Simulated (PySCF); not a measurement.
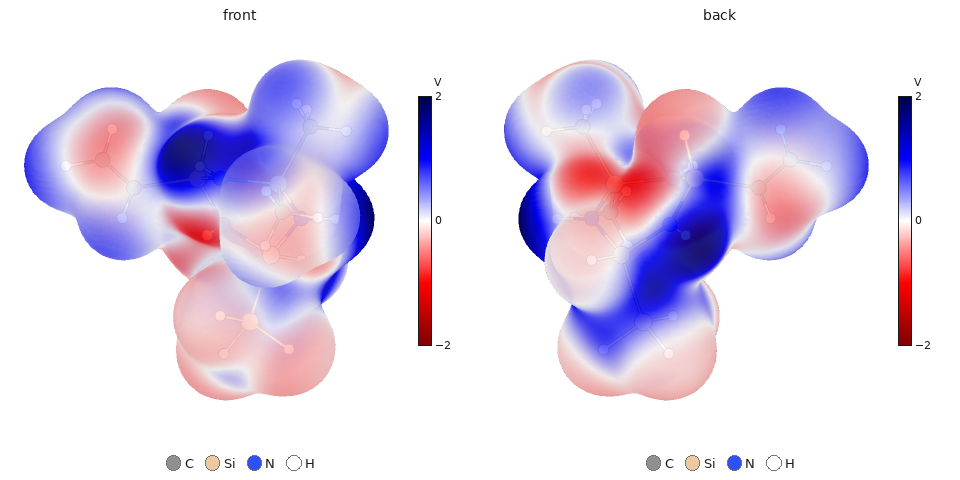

*C$_{4}$H$_{17}$N$_{3}$Si$_{4}$. The electrostatic potential painted on the density surface at 0.002 e/bohr³, seen from the front and from behind; red is negative and blue positive.*

Geometry: GFN2-xTB.

Method: PySCF 2.14.0, mPW1PW91/pcSseg-1, SCF density, in a tetrahydrofuran solvent model, non-relativistic.

```xyz
28

C     4.0785   -0.5287    1.5303
C     2.9682    0.0935    1.1764
Si    1.6333   -0.6646    0.0876
N     1.4241    0.2884   -1.3389
Si   -0.0748    0.8634   -1.9975
Si   -0.4458    3.0506   -1.3650
N    -1.2936   -0.2009   -1.3767
Si   -1.4345   -0.7798    0.2488
C    -2.6630    0.2539    1.2739
C    -1.9798   -2.6047    0.1965
N     0.1390   -0.5730    0.9468
H     4.2816   -1.5379    1.2102
H     4.8368   -0.0744    2.1513
H     2.8174    1.1083    1.5260
H     1.9726   -2.0492   -0.2890
H     2.2634    0.5726   -1.8136
H    -0.0388    0.5846   -3.4490
H     0.5781    3.9784   -1.8747
H    -1.7161    3.5925   -1.8749
H    -0.4847    3.2934    0.0846
H    -2.0387   -0.4518   -2.0021
H    -2.7085   -0.0893    2.3025
H    -3.6654    0.1822    0.8644
H    -2.3867    1.3033    1.2856
H    -2.9425   -2.7196   -0.2915
H    -2.0722   -3.0147    1.1973
H    -1.2597   -3.2108   -0.3437
H     0.1912   -0.6383    1.9484
```

### Which sites attract a positive test charge, and which a negative one?

A positive charge is drawn to the negative regions and a negative charge to the positive ones. The most negative region (about −0.9 V, or −21 kcal/mol for a unit charge) lies over N4, N7 and N11, the most positive (about +1.8 V, or +42 kcal/mol for a unit charge) over H16, H21 and H28.

The mPW1PW91/pcSseg-1 NMR shielding run behind this (28 atoms in its input) needed 2.2 min on one thread of Arm Neoverse V1, with a peak memory of 2.1 GiB. The host was shared with other jobs, which can slow a run.
